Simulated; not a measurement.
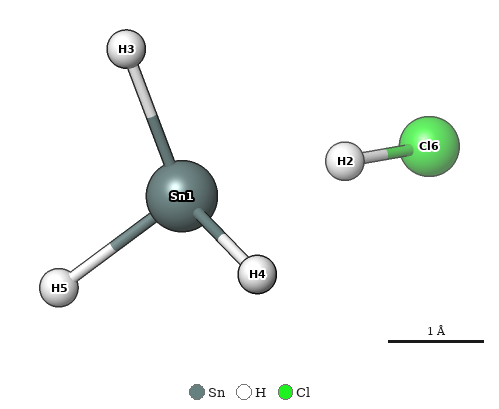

The starting structure (ball-and-stick view, seen at a tilt; atoms are numbered from 1 in the order of the input). Sticks mark near contacts. Bond lengths as drawn: Cl–H 1.32 Å and H–Sn 1.73 Å.

SnH4Cl: molecular dynamics (part 1 of 5)

- system: SnH4Cl, multiplicity 2
- method: UKS PBE/def2-SVP

It belongs to a series of runs on one base structure; here: dynamics from the highest image of the converged band. Figures and captions count atoms from 1; the log counts them from 0 in places.

### Input
```yaml
crystal:
  periodic: [false, false, false]
  atoms:
    - { symbol: Sn, position_ang: [-0.011348, 0.000166, -0.152746] }
    - { symbol: H, position_ang: [0.047649, 0.000531, 2.412695] }
    - { symbol: H, position_ang: [1.621392, 1.7e-05, -0.738975] }
    - { symbol: H, position_ang: [-0.849524, 1.427012, -0.67328] }
    - { symbol: H, position_ang: [-0.849528, -1.42697, -0.67251] }
    - { symbol: Cl, position_ang: [0.043156, -0.000754, 3.736616] }
magnetization:
  spin_polarized: true
  initial_magnetization: 1
basis:
  gaussian: { orbitals: def2-SVP }
hamiltonian:
  xc: pbe
md:
  timestep: 0.5
  n_steps: 200
  ensemble: nve
  temperature: 300.0
  initial_velocities: maxwell_boltzmann
  seed: 7150
```

Launch command:
```bash
dft run input.yaml --threads 1 --pin off --max-ram 2048MiB --backend cpu --events-out ev --progress --plain --runs-dir out
```

### Log
```
Engine: dft, aarch64-unknown-linux-gnu
Functional definition: PBE
  parameter kappa = 0.804
  parameter beta = 0.06672455060314922
  exchange = pbe_x(kappa = kappa, mu = beta*pi^2/3)
  correlation = pbe_c(beta = beta)
718 factors; their error is unknown
mean field evaluation 1: about -18407.2244 eV, gradient 1.1e1 eV
mean field evaluation 2: about -18407.4186 eV, gradient 9.7e0 eV
mean field evaluation 4: about -18408.0094 eV, gradient 3.9e-1 eV
mean field evaluation 8: about -18407.9927 eV, gradient 8.4e-3 eV
mean field -18407.99265866 eV, -676.4812528203 hartree, gradient 2.4e-5 eV, S^2 0.750895; 0 other end points of the search recorded, 0 dependent functions left out
the calculation of the forces begins
reference -18407.99269846 eV, -676.4812542827 hartree; 22, 21 occupied and 42, 43 virtual orbitals, 718 factors
md step     0: t =     0.00 fs  T =   300.0 K  F+E_penalty+E_count = -18407.99265866 eV  E_kin = 0.155112 eV  conserved = -18407.83754666 eV  (25 SCF iters)
these checks for a lower state are left out or cut short: starts, cluster_reference, orbital_swaps, neighbouring_geometries, increment
718 factors; their error is unknown
mean field evaluation 16: about -18408.0090 eV, gradient 1.7e-3 eV
mean field -18407.99130997 eV, -676.4812032567 hartree, gradient 7.5e-5 eV, S^2 0.750895; 0 other end points of the search recorded, 0 dependent functions left out
the calculation of the forces begins
reference -18407.99134977 eV, -676.4812047193 hartree; 22, 21 occupied and 42, 43 virtual orbitals, 718 factors
md step     1: t =     0.50 fs  T =   297.4 K  F+E_penalty+E_count = -18407.99130997 eV  E_kin = 0.153775 eV  conserved = -18407.83753545 eV  (25 SCF iters)
[... from here on the SCF iterations and repeated set-up lines of each step are left out, up to the last step ...]
md step     2: t =     1.00 fs  T =   290.1 K  F+E_penalty+E_count = -18407.98748700 eV  E_kin = 0.149980 eV  conserved = -18407.83750658 eV  (25 SCF iters)
md step     3: t =     1.50 fs  T =   278.9 K  F+E_penalty+E_count = -18407.98164222 eV  E_kin = 0.144178 eV  conserved = -18407.83746410 eV  (25 SCF iters)
md step     4: t =     2.00 fs  T =   265.0 K  F+E_penalty+E_count = -18407.97444569 eV  E_kin = 0.137032 eV  conserved = -18407.83741348 eV  (25 SCF iters)
md step     5: t =     2.50 fs  T =   250.1 K  F+E_penalty+E_count = -18407.96669852 eV  E_kin = 0.129337 eV  conserved = -18407.83736104 eV  (24 SCF iters)
md step     6: t =     3.00 fs  T =   235.8 K  F+E_penalty+E_count = -18407.95923307 eV  E_kin = 0.121920 eV  conserved = -18407.83731311 eV  (25 SCF iters)
md step     7: t =     3.50 fs  T =   223.5 K  F+E_penalty+E_count = -18407.95281264 eV  E_kin = 0.115537 eV  conserved = -18407.83727523 eV  (24 SCF iters)
md step     8: t =     4.00 fs  T =   214.3 K  F+E_penalty+E_count = -18407.94804354 eV  E_kin = 0.110792 eV  conserved = -18407.83725173 eV  (25 SCF iters)
md step     9: t =     4.50 fs  T =   209.0 K  F+E_penalty+E_count = -18407.94530913 eV  E_kin = 0.108065 eV  conserved = -18407.83724428 eV  (25 SCF iters)
md step    10: t =     5.00 fs  T =   207.9 K  F+E_penalty+E_count = -18407.94473722 eV  E_kin = 0.107484 eV  conserved = -18407.83725301 eV  (24 SCF iters)
md step    11: t =     5.50 fs  T =   210.7 K  F+E_penalty+E_count = -18407.94619898 eV  E_kin = 0.108923 eV  conserved = -18407.83727589 eV  (24 SCF iters)
md step    12: t =     6.00 fs  T =   216.7 K  F+E_penalty+E_count = -18407.94934000 eV  E_kin = 0.112031 eV  conserved = -18407.83730939 eV  (25 SCF iters)
md step    13: t =     6.50 fs  T =   224.9 K  F+E_penalty+E_count = -18407.95363454 eV  E_kin = 0.116286 eV  conserved = -18407.83734903 eV  (24 SCF iters)
md step    14: t =     7.00 fs  T =   234.1 K  F+E_penalty+E_count = -18407.95845396 eV  E_kin = 0.121063 eV  conserved = -18407.83739065 eV  (24 SCF iters)
md step    15: t =     7.50 fs  T =   243.1 K  F+E_penalty+E_count = -18407.96313667 eV  E_kin = 0.125707 eV  conserved = -18407.83742994 eV  (26 SCF iters)
md step    16: t =     8.00 fs  T =   250.6 K  F+E_penalty+E_count = -18407.96705486 eV  E_kin = 0.129591 eV  conserved = -18407.83746348 eV  (25 SCF iters)
md step    17: t =     8.50 fs  T =   255.7 K  F+E_penalty+E_count = -18407.96967011 eV  E_kin = 0.132182 eV  conserved = -18407.83748854 eV  (25 SCF iters)
md step    18: t =     9.00 fs  T =   257.4 K  F+E_penalty+E_count = -18407.97057755 eV  E_kin = 0.133074 eV  conserved = -18407.83750316 eV  (25 SCF iters)
md step    19: t =     9.50 fs  T =   255.4 K  F+E_penalty+E_count = -18407.96953852 eV  E_kin = 0.132032 eV  conserved = -18407.83750605 eV  (25 SCF iters)
md step    20: t =    10.00 fs  T =   249.5 K  F+E_penalty+E_count = -18407.96650223 eV  E_kin = 0.129006 eV  conserved = -18407.83749651 eV  (26 SCF iters)
md step    21: t =    10.50 fs  T =   240.1 K  F+E_penalty+E_count = -18407.96161672 eV  E_kin = 0.124142 eV  conserved = -18407.83747463 eV  (26 SCF iters)
md step    22: t =    11.00 fs  T =   227.8 K  F+E_penalty+E_count = -18407.95522642 eV  E_kin = 0.117785 eV  conserved = -18407.83744154 eV  (25 SCF iters)
md step    23: t =    11.50 fs  T =   213.6 K  F+E_penalty+E_count = -18407.94785319 eV  E_kin = 0.110454 eV  conserved = -18407.83739965 eV  (25 SCF iters)
md step    24: t =    12.00 fs  T =   198.8 K  F+E_penalty+E_count = -18407.94015661 eV  E_kin = 0.102804 eV  conserved = -18407.83735281 eV  (25 SCF iters)
md step    25: t =    12.50 fs  T =   184.8 K  F+E_penalty+E_count = -18407.93287207 eV  E_kin = 0.095566 eV  conserved = -18407.83730619 eV  (25 SCF iters)
md step    26: t =    13.00 fs  T =   173.0 K  F+E_penalty+E_count = -18407.92672894 eV  E_kin = 0.089463 eV  conserved = -18407.83726576 eV  (25 SCF iters)
md step    27: t =    13.50 fs  T =   164.6 K  F+E_penalty+E_count = -18407.92235718 eV  E_kin = 0.085120 eV  conserved = -18407.83723760 eV  (25 SCF iters)
md step    28: t =    14.00 fs  T =   160.5 K  F+E_penalty+E_count = -18407.92019495 eV  E_kin = 0.082969 eV  conserved = -18407.83722604 eV  (25 SCF iters)
md step    29: t =    14.50 fs  T =   160.9 K  F+E_penalty+E_count = -18407.92041638 eV  E_kin = 0.083183 eV  conserved = -18407.83723361 eV  (26 SCF iters)
md step    30: t =    15.00 fs  T =   165.6 K  F+E_penalty+E_count = -18407.92289269 eV  E_kin = 0.085632 eV  conserved = -18407.83726042 eV  (25 SCF iters)
md step    31: t =    15.50 fs  T =   173.9 K  F+E_penalty+E_count = -18407.92719662 eV  E_kin = 0.089894 eV  conserved = -18407.83730298 eV  (25 SCF iters)
md step    32: t =    16.00 fs  T =   184.3 K  F+E_penalty+E_count = -18407.93265460 eV  E_kin = 0.095299 eV  conserved = -18407.83735554 eV  (25 SCF iters)
md step    33: t =    16.50 fs  T =   195.4 K  F+E_penalty+E_count = -18407.93843654 eV  E_kin = 0.101026 eV  conserved = -18407.83741085 eV  (25 SCF iters)
md step    34: t =    17.00 fs  T =   205.4 K  F+E_penalty+E_count = -18407.94366909 eV  E_kin = 0.106208 eV  conserved = -18407.83746141 eV  (25 SCF iters)
md step    35: t =    17.50 fs  T =   212.9 K  F+E_penalty+E_count = -18407.94755390 eV  E_kin = 0.110053 eV  conserved = -18407.83750056 eV  (26 SCF iters)
md step    36: t =    18.00 fs  T =   216.5 K  F+E_penalty+E_count = -18407.94947276 eV  E_kin = 0.111949 eV  conserved = -18407.83752341 eV  (26 SCF iters)
md step    37: t =    18.50 fs  T =   215.7 K  F+E_penalty+E_count = -18407.94906541 eV  E_kin = 0.111538 eV  conserved = -18407.83752736 eV  (25 SCF iters)
md step    38: t =    19.00 fs  T =   210.3 K  F+E_penalty+E_count = -18407.94627122 eV  E_kin = 0.108759 eV  conserved = -18407.83751223 eV  (25 SCF iters)
md step    39: t =    19.50 fs  T =   200.9 K  F+E_penalty+E_count = -18407.94133171 eV  E_kin = 0.103851 eV  conserved = -18407.83748032 eV  (25 SCF iters)
md step    40: t =    20.00 fs  T =   188.2 K  F+E_penalty+E_count = -18407.93475526 eV  E_kin = 0.097319 eV  conserved = -18407.83743580 eV  (25 SCF iters)
md step    41: t =    20.50 fs  T =   173.8 K  F+E_penalty+E_count = -18407.92725025 eV  E_kin = 0.089866 eV  conserved = -18407.83738433 eV  (27 SCF iters)
md step    42: t =    21.00 fs  T =   159.2 K  F+E_penalty+E_count = -18407.91963468 eV  E_kin = 0.082302 eV  conserved = -18407.83733238 eV  (26 SCF iters)
md step    43: t =    21.50 fs  T =   145.9 K  F+E_penalty+E_count = -18407.91273341 eV  E_kin = 0.075447 eV  conserved = -18407.83728640 eV  (25 SCF iters)
md step    44: t =    22.00 fs  T =   135.4 K  F+E_penalty+E_count = -18407.90727589 eV  E_kin = 0.070024 eV  conserved = -18407.83725221 eV  (25 SCF iters)
md step    45: t =    22.50 fs  T =   128.8 K  F+E_penalty+E_count = -18407.90380646 eV  E_kin = 0.066573 eV  conserved = -18407.83723340 eV  (25 SCF iters)
md step    46: t =    23.00 fs  T =   126.5 K  F+E_penalty+E_count = -18407.90262247 eV  E_kin = 0.065391 eV  conserved = -18407.83723196 eV  (23 SCF iters)
md step    47: t =    23.50 fs  T =   128.6 K  F+E_penalty+E_count = -18407.90374491 eV  E_kin = 0.066498 eV  conserved = -18407.83724730 eV  (23 SCF iters)
md step    48: t =    24.00 fs  T =   134.7 K  F+E_penalty+E_count = -18407.90692810 eV  E_kin = 0.069651 eV  conserved = -18407.83727661 eV  (25 SCF iters)
md step    49: t =    24.50 fs  T =   143.9 K  F+E_penalty+E_count = -18407.91170347 eV  E_kin = 0.074388 eV  conserved = -18407.83731530 eV  (25 SCF iters)
md step    50: t =    25.00 fs  T =   154.9 K  F+E_penalty+E_count = -18407.91744968 eV  E_kin = 0.080091 eV  conserved = -18407.83735864 eV  (24 SCF iters)
md step    51: t =    25.50 fs  T =   166.5 K  F+E_penalty+E_count = -18407.92347256 eV  E_kin = 0.086071 eV  conserved = -18407.83740143 eV  (25 SCF iters)
md step    52: t =    26.00 fs  T =   177.3 K  F+E_penalty+E_count = -18407.92908530 eV  E_kin = 0.091646 eV  conserved = -18407.83743951 eV  (25 SCF iters)
md step    53: t =    26.50 fs  T =   186.1 K  F+E_penalty+E_count = -18407.93367527 eV  E_kin = 0.096205 eV  conserved = -18407.83746988 eV  (23 SCF iters)
md step    54: t =    27.00 fs  T =   192.0 K  F+E_penalty+E_count = -18407.93675333 eV  E_kin = 0.099263 eV  conserved = -18407.83749063 eV  (24 SCF iters)
md step    55: t =    27.50 fs  T =   194.3 K  F+E_penalty+E_count = -18407.93798594 eV  E_kin = 0.100485 eV  conserved = -18407.83750063 eV  (24 SCF iters)
md step    56: t =    28.00 fs  T =   192.9 K  F+E_penalty+E_count = -18407.93721440 eV  E_kin = 0.099715 eV  conserved = -18407.83749923 eV  (24 SCF iters)
md step    57: t =    28.50 fs  T =   187.6 K  F+E_penalty+E_count = -18407.93446605 eV  E_kin = 0.096980 eV  conserved = -18407.83748605 eV  (24 SCF iters)
md step    58: t =    29.00 fs  T =   178.9 K  F+E_penalty+E_count = -18407.92995941 eV  E_kin = 0.092498 eV  conserved = -18407.83746121 eV  (23 SCF iters)
md step    59: t =    29.50 fs  T =   167.6 K  F+E_penalty+E_count = -18407.92410037 eV  E_kin = 0.086675 eV  conserved = -18407.83742580 eV  (24 SCF iters)
md step    60: t =    30.00 fs  T =   154.9 K  F+E_penalty+E_count = -18407.91746299 eV  E_kin = 0.080081 eV  conserved = -18407.83738233 eV  (25 SCF iters)
md step    61: t =    30.50 fs  T =   142.0 K  F+E_penalty+E_count = -18407.91074750 eV  E_kin = 0.073412 eV  conserved = -18407.83733500 eV  (25 SCF iters)
md step    62: t =    31.00 fs  T =   130.4 K  F+E_penalty+E_count = -18407.90471256 eV  E_kin = 0.067423 eV  conserved = -18407.83728970 eV  (25 SCF iters)
md step    63: t =    31.50 fs  T =   121.5 K  F+E_penalty+E_count = -18407.90008427 eV  E_kin = 0.062832 eV  conserved = -18407.83725242 eV  (26 SCF iters)
md step    64: t =    32.00 fs  T =   116.5 K  F+E_penalty+E_count = -18407.89745717 eV  E_kin = 0.060228 eV  conserved = -18407.83722922 eV  (28 SCF iters)
md step    65: t =    32.50 fs  T =   116.0 K  F+E_penalty+E_count = -18407.89720134 eV  E_kin = 0.059977 eV  conserved = -18407.83722428 eV  (23 SCF iters)
md step    66: t =    33.00 fs  T =   120.2 K  F+E_penalty+E_count = -18407.89939751 eV  E_kin = 0.062158 eV  conserved = -18407.83723907 eV  (23 SCF iters)
md step    67: t =    33.50 fs  T =   128.7 K  F+E_penalty+E_count = -18407.90381385 eV  E_kin = 0.066542 eV  conserved = -18407.83727200 eV  (26 SCF iters)
md step    68: t =    34.00 fs  T =   140.4 K  F+E_penalty+E_count = -18407.90993013 eV  E_kin = 0.072612 eV  conserved = -18407.83731847 eV  (26 SCF iters)
md step    69: t =    34.50 fs  T =   154.0 K  F+E_penalty+E_count = -18407.91700704 eV  E_kin = 0.079635 eV  conserved = -18407.83737253 eV  (26 SCF iters)
md step    70: t =    35.00 fs  T =   167.8 K  F+E_penalty+E_count = -18407.92418497 eV  E_kin = 0.086758 eV  conserved = -18407.83742667 eV  (26 SCF iters)
md step    71: t =    35.50 fs  T =   180.1 K  F+E_penalty+E_count = -18407.93060014 eV  E_kin = 0.093126 eV  conserved = -18407.83747378 eV  (26 SCF iters)
md step    72: t =    36.00 fs  T =   189.5 K  F+E_penalty+E_count = -18407.93549731 eV  E_kin = 0.097989 eV  conserved = -18407.83750790 eV  (25 SCF iters)
md step    73: t =    36.50 fs  T =   195.0 K  F+E_penalty+E_count = -18407.93832532 eV  E_kin = 0.100800 eV  conserved = -18407.83752492 eV  (26 SCF iters)
md step    74: t =    37.00 fs  T =   195.9 K  F+E_penalty+E_count = -18407.93880370 eV  E_kin = 0.101281 eV  conserved = -18407.83752300 eV  (25 SCF iters)
md step    75: t =    37.50 fs  T =   192.3 K  F+E_penalty+E_count = -18407.93695298 eV  E_kin = 0.099450 eV  conserved = -18407.83750274 eV  (25 SCF iters)
md step    76: t =    38.00 fs  T =   184.9 K  F+E_penalty+E_count = -18407.93308568 eV  E_kin = 0.095619 eV  conserved = -18407.83746712 eV  (25 SCF iters)
md step    77: t =    38.50 fs  T =   174.7 K  F+E_penalty+E_count = -18407.92775988 eV  E_kin = 0.090339 eV  conserved = -18407.83742102 eV  (27 SCF iters)
md step    78: t =    39.00 fs  T =   163.1 K  F+E_penalty+E_count = -18407.92170187 eV  E_kin = 0.084331 eV  conserved = -18407.83737055 eV  (26 SCF iters)
md step    79: t =    39.50 fs  T =   151.6 K  F+E_penalty+E_count = -18407.91570971 eV  E_kin = 0.078388 eV  conserved = -18407.83732211 eV  (26 SCF iters)
md step    80: t =    40.00 fs  T =   141.7 K  F+E_penalty+E_count = -18407.91055220 eV  E_kin = 0.073271 eV  conserved = -18407.83728165 eV  (26 SCF iters)
md step    81: t =    40.50 fs  T =   134.7 K  F+E_penalty+E_count = -18407.90687691 eV  E_kin = 0.069624 eV  conserved = -18407.83725308 eV  (26 SCF iters)
md step    82: t =    41.00 fs  T =   131.3 K  F+E_penalty+E_count = -18407.90514270 eV  E_kin = 0.067904 eV  conserved = -18407.83723908 eV  (25 SCF iters)
md step    83: t =    41.50 fs  T =   132.2 K  F+E_penalty+E_count = -18407.90557917 eV  E_kin = 0.068339 eV  conserved = -18407.83724017 eV  (25 SCF iters)
md step    84: t =    42.00 fs  T =   137.2 K  F+E_penalty+E_count = -18407.90817796 eV  E_kin = 0.070923 eV  conserved = -18407.83725517 eV  (26 SCF iters)
md step    85: t =    42.50 fs  T =   145.9 K  F+E_penalty+E_count = -18407.91271051 eV  E_kin = 0.075429 eV  conserved = -18407.83728163 eV  (25 SCF iters)
md step    86: t =    43.00 fs  T =   157.5 K  F+E_penalty+E_count = -18407.91876612 eV  E_kin = 0.081450 eV  conserved = -18407.83731629 eV  (25 SCF iters)
md step    87: t =    43.50 fs  T =   171.1 K  F+E_penalty+E_count = -18407.92580231 eV  E_kin = 0.088447 eV  conserved = -18407.83735537 eV  (27 SCF iters)
md step    88: t =    44.00 fs  T =   185.3 K  F+E_penalty+E_count = -18407.93320182 eV  E_kin = 0.095806 eV  conserved = -18407.83739572 eV  (25 SCF iters)
md step    89: t =    44.50 fs  T =   199.0 K  F+E_penalty+E_count = -18407.94032785 eV  E_kin = 0.102894 eV  conserved = -18407.83743374 eV  (24 SCF iters)
md step    90: t =    45.00 fs  T =   211.0 K  F+E_penalty+E_count = -18407.94657844 eV  E_kin = 0.109112 eV  conserved = -18407.83746638 eV  (24 SCF iters)
md step    91: t =    45.50 fs  T =   220.4 K  F+E_penalty+E_count = -18407.95143557 eV  E_kin = 0.113945 eV  conserved = -18407.83749086 eV  (25 SCF iters)
md step    92: t =    46.00 fs  T =   226.3 K  F+E_penalty+E_count = -18407.95450972 eV  E_kin = 0.117005 eV  conserved = -18407.83750474 eV  (26 SCF iters)
md step    93: t =    46.50 fs  T =   228.4 K  F+E_penalty+E_count = -18407.95557895 eV  E_kin = 0.118073 eV  conserved = -18407.83750606 eV  (25 SCF iters)
md step    94: t =    47.00 fs  T =   226.5 K  F+E_penalty+E_count = -18407.95462022 eV  E_kin = 0.117127 eV  conserved = -18407.83749354 eV  (25 SCF iters)
md step    95: t =    47.50 fs  T =   221.2 K  F+E_penalty+E_count = -18407.95182856 eV  E_kin = 0.114361 eV  conserved = -18407.83746719 eV  (25 SCF iters)
md step    96: t =    48.00 fs  T =   213.1 K  F+E_penalty+E_count = -18407.94761716 eV  E_kin = 0.110189 eV  conserved = -18407.83742855 eV  (26 SCF iters)
md step    97: t =    48.50 fs  T =   203.5 K  F+E_penalty+E_count = -18407.94259175 eV  E_kin = 0.105211 eV  conserved = -18407.83738113 eV  (26 SCF iters)
md step    98: t =    49.00 fs  T =   193.7 K  F+E_penalty+E_count = -18407.93749457 eV  E_kin = 0.100164 eV  conserved = -18407.83733063 eV  (26 SCF iters)
md step    99: t =    49.50 fs  T =   185.4 K  F+E_penalty+E_count = -18407.93311737 eV  E_kin = 0.095834 eV  conserved = -18407.83728350 eV  (26 SCF iters)
md step   100: t =    50.00 fs  T =   179.8 K  F+E_penalty+E_count = -18407.93019508 eV  E_kin = 0.092948 eV  conserved = -18407.83724718 eV  (27 SCF iters)
md step   101: t =    50.50 fs  T =   178.1 K  F+E_penalty+E_count = -18407.92929281 eV  E_kin = 0.092065 eV  conserved = -18407.83722778 eV  (26 SCF iters)
md step   102: t =    51.00 fs  T =   180.8 K  F+E_penalty+E_count = -18407.93071118 eV  E_kin = 0.093482 eV  conserved = -18407.83722896 eV  (26 SCF iters)
md step   103: t =    51.50 fs  T =   188.0 K  F+E_penalty+E_count = -18407.93443038 eV  E_kin = 0.097179 eV  conserved = -18407.83725091 eV  (27 SCF iters)
md step   104: t =    52.00 fs  T =   198.9 K  F+E_penalty+E_count = -18407.94010742 eV  E_kin = 0.102817 eV  conserved = -18407.83729022 eV  (26 SCF iters)
md step   105: t =    52.50 fs  T =   212.3 K  F+E_penalty+E_count = -18407.94712883 eV  E_kin = 0.109788 eV  conserved = -18407.83734068 eV  (25 SCF iters)
md step   106: t =    53.00 fs  T =   226.9 K  F+E_penalty+E_count = -18407.95470710 eV  E_kin = 0.117313 eV  conserved = -18407.83739436 eV  (26 SCF iters)
md step   107: t =    53.50 fs  T =   240.9 K  F+E_penalty+E_count = -18407.96200140 eV  E_kin = 0.124557 eV  conserved = -18407.83744410 eV  (25 SCF iters)
md step   108: t =    54.00 fs  T =   252.9 K  F+E_penalty+E_count = -18407.96823517 eV  E_kin = 0.130752 eV  conserved = -18407.83748353 eV  (24 SCF iters)
md step   109: t =    54.50 fs  T =   261.7 K  F+E_penalty+E_count = -18407.97279412 eV  E_kin = 0.135286 eV  conserved = -18407.83750860 eV  (26 SCF iters)
md step   110: t =    55.00 fs  T =   266.5 K  F+E_penalty+E_count = -18407.97528953 eV  E_kin = 0.137772 eV  conserved = -18407.83751775 eV  (24 SCF iters)
md step   111: t =    55.50 fs  T =   267.0 K  F+E_penalty+E_count = -18407.97558416 eV  E_kin = 0.138073 eV  conserved = -18407.83751147 eV  (24 SCF iters)
md step   112: t =    56.00 fs  T =   263.6 K  F+E_penalty+E_count = -18407.97378520 eV  E_kin = 0.136293 eV  conserved = -18407.83749179 eV  (24 SCF iters)
md step   113: t =    56.50 fs  T =   256.8 K  F+E_penalty+E_count = -18407.97021189 eV  E_kin = 0.132750 eV  conserved = -18407.83746174 eV  (24 SCF iters)
md step   114: t =    57.00 fs  T =   247.4 K  F+E_penalty+E_count = -18407.96534718 eV  E_kin = 0.127922 eV  conserved = -18407.83742483 eV  (25 SCF iters)
```

Time and hardware: the PBE/def2-SVP dynamics run behind this (6 atoms in its input) took 6.2 min on one thread of Arm Neoverse V2, with a peak memory of 0.12 GiB. The host was shared, so the time is rough. The program was a development build.
